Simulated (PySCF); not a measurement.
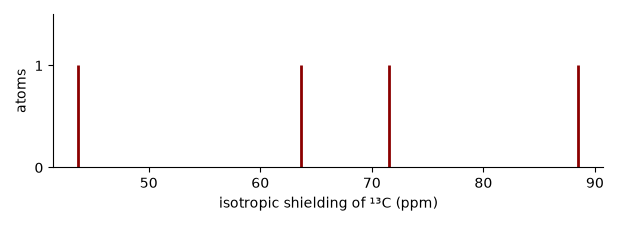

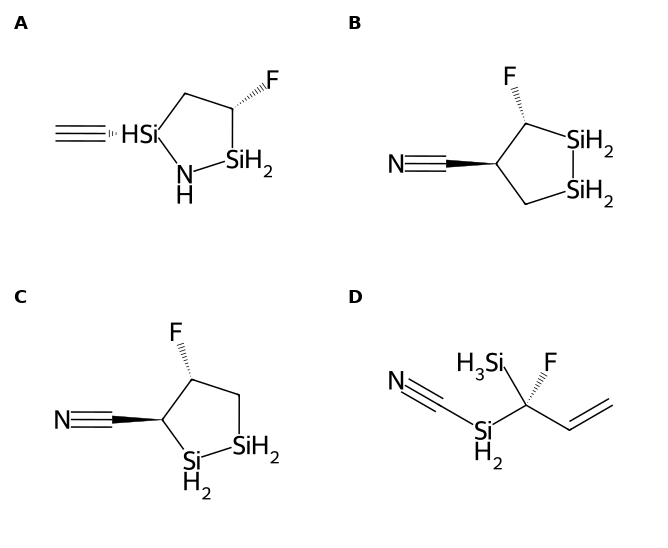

The sticks are computed shieldings of one of the molecules, for one fixed geometry (GFN2-xTB) with near-equal lines merged to their mean. Low shielding means a high chemical shift. Method: GIAO PBE0/pcSseg-1 NMR shielding, non-relativistic, gas phase (PySCF 2.14.0).

Which molecule gives this pattern?

D, `C=C[C@](F)([SiH3])[SiH2]C#N`. Its 4 C atoms give lines at 43.7, 63.6, 71.5, 88.5 ppm.

The geometry is semi-empirical. Around Si such bond lengths and angles can be off by a tenth of an ångström or more and by several degrees, and values that hang on the shape move with them.

Time and hardware: 4 timed runs behind this (PBE0/pcSseg-1 NMR shielding; inputs of 16 atoms) needed 36 to 45 s of wall time each, on one thread of Intel Xeon Platinum 8488C. The hosts were shared, so the times are rough.
